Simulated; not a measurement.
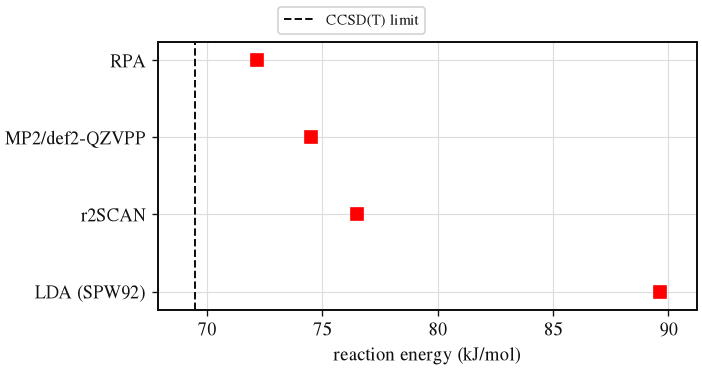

Electronic reaction energy of BSnH₄OF (O[BH][SnH2][F]) + GaGeH₅O ([OH][GaH][GeH3]) → GaBGeH₆O (O[BH][GaH][GeH3]) + SnH₃OF ([OH][SnH2][F]) (SMILES in brackets) at several levels (functionals in def2-TZVPP unless a basis is named), isolated molecules at PBE0-D4 triple-zeta geometries, minima by their frequencies, no zero-point or thermal terms. The line is frozen-core CCSD(T) at the basis limit (MP2 extrapolated from triple and quadruple zeta, plus CCSD(T) less MP2 in a smaller set). RPA holds a correlation term that converges slowly with the basis, so part of the distance to the limit is basis error. The distance of MP2/def2-QZVPP to the limit includes basis error. Core potentials past Kr.

> What do zero-point energy and temperature add?

Zero-point change −4.4 kJ/mol; at 298.15 K and 1 bar the CCSD(T) limit plus thermal terms gives an enthalpy of reaction of 67.1 and a free energy of 60.7 kJ/mol (harmonic PBE0-D4 modes, ideal gas).

> Which level comes closest to the line (CCSD(T) limit), and which misses most?

Closest RPA (72.2 kJ/mol), against 69.5 kJ/mol; farthest LDA (SPW92) (89.6 kJ/mol).

Caveats: no scalar relativity up to krypton; outer-core shells are correlated without core-valence functions, which makes the correlated values less sure; spin-orbit coupling is left out, and with Sn it can shift these values; one conformer of each flexible molecule.
